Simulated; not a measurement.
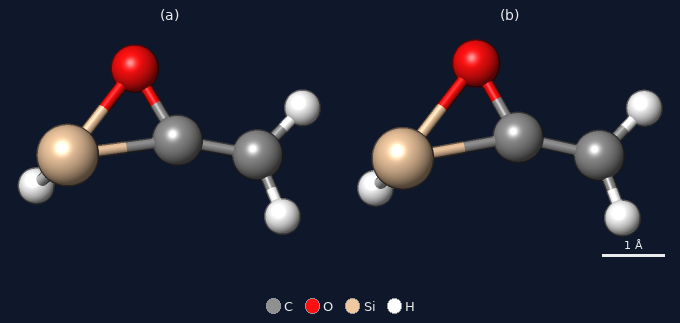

The structure of C$_{2}$H$_{3}$OSi (charge −1) before (left) and after (right) a relaxation, at one scale.

The picture is a ball-and-stick view, seen face on.

The run prepares the start of a later molecular dynamics calculation, from a guessed geometry.

All numbers below come from an electronic-structure code, RKS PBE-D4/6-31G.

Input
```yaml
crystal:
  periodic: [false, false, false]
  atoms:
    - { symbol: C, position_ang: [-0.63781, 0.68887, 0.84322] }
    - { symbol: C, position_ang: [0.19704, 0.05034, 0.03864] }
    - { symbol: O, position_ang: [1.04369, -0.97146, 0.31162] }
    - { symbol: Si, position_ang: [1.19402, -0.37517, -1.44444] }
    - { symbol: H, position_ang: [-0.77275, 0.44375, 1.89743] }
    - { symbol: H, position_ang: [-1.25201, 1.50166, 0.46725] }
    - { symbol: H, position_ang: [0.22783, -1.338, -2.11372] }
total_charge: -1
basis:
  gaussian: { orbitals: "6-31G" }
hamiltonian:
  xc: pbe
  dispersion: d4
relax:
  f_tol: 0.02
  max_steps: 40
scf:
  lower_state_search: "off"
output:
  orbitals: {}
```

Command:
```bash
dft run input.yaml --threads 1 --pin off --max-ram 2048MiB --backend cpu --events-out ev --progress --plain --runs-dir out
```

Q: Describe what moved and what it gained.

A: The atom that moves furthest after the best rigid fit is Si4 (0.12 Å). By element the largest moves are Si 0.12 Å, O 0.09 Å, H 0.07 Å, C 0.05 Å. Near-neighbour distances that change, for instance: O3–Si4 1.861 → 2.041 Å, C2–Si4 1.837 → 1.951 Å, Si4–H7 1.519 → 1.605 Å, C1–C2 1.324 → 1.354 Å. Among the angles between lasting bonds that change: C1–C2–Si4 160.9° → 156.5°, C2–Si4–H7 99.0° → 95.0°, O3–Si4–H7 99.3° → 95.3°. Over 7 accepted moves (8 points after the start) the energy falls by 0.344 eV. The largest force component goes from 2.7 to 0.019 eV/Å. The line search rejected the trial step at point 7 of the run, counted from 0. Cost: 19 s on 1 thread of Intel(R) Xeon(R) Platinum 8259CL CPU @ 2.50GHz (Skylake/Cascade Lake), with other jobs on the host, peak memory 0.13 GiB.

Limits of the set-up: the basis has no diffuse functions, which an anion needs.
